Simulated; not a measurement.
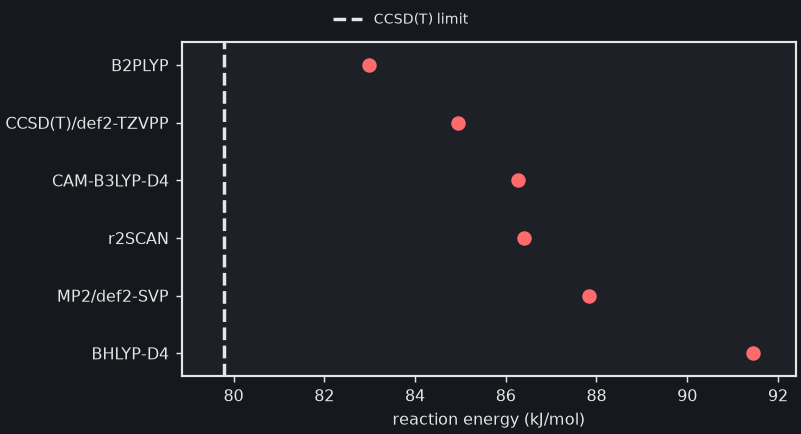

Electronic reaction energy of CH₄AlBrO₂ (C[O][Al]([OH])[Br]) + CH₃ClZn (Cl[CH2][ZnH]) → CH₄AlBrO (C[O][AlH][Br]) + CH₃ClOZn ([OH][Zn][CH2]Cl) (SMILES in brackets) at several levels (functionals in def2-TZVPP unless a basis is named), isolated molecules at PBE0-D4 triple-zeta geometries, minima by their frequencies, no zero-point or thermal terms. The line is frozen-core CCSD(T) at the basis limit (MP2 extrapolated from triple and quadruple zeta, plus CCSD(T) less MP2 in a smaller set). Choice of cores on heavy atoms: Zn/Cu 3s3p. B2PLYP holds a correlation term that converges slowly with the basis, so part of the distance to the limit is basis error. No dispersion term is added to B2PLYP and r2SCAN. The distance of CCSD(T)/def2-TZVPP and MP2/def2-SVP to the limit includes basis error. The limit lies 5.2 kJ/mol from CCSD(T)/def2-TZVPP, so the line itself is uncertain by a part of that.

Question: What range do the values span, the line included?

Answer: From 79.8 kJ/mol (CCSD(T) limit) to 91.5 kJ/mol (BHLYP-D4).

Question: Give the values.

Answer:
```
             level  kJ/mol  less CCSD(T) limit
            B2PLYP    83.0                 3.2
CCSD(T)/def2-TZVPP    84.9                 5.2
      CAM-B3LYP-D4    86.3                 6.5
            r2SCAN    86.4                 6.6
      MP2/def2-SVP    87.8                 8.0
          BHLYP-D4    91.5                11.7
     CCSD(T) limit    79.8                 0.0
```

Known limits of this run: no scalar relativity up to krypton; outer-core shells are correlated without core-valence functions, which makes the correlated values less sure; one conformer of each flexible molecule.
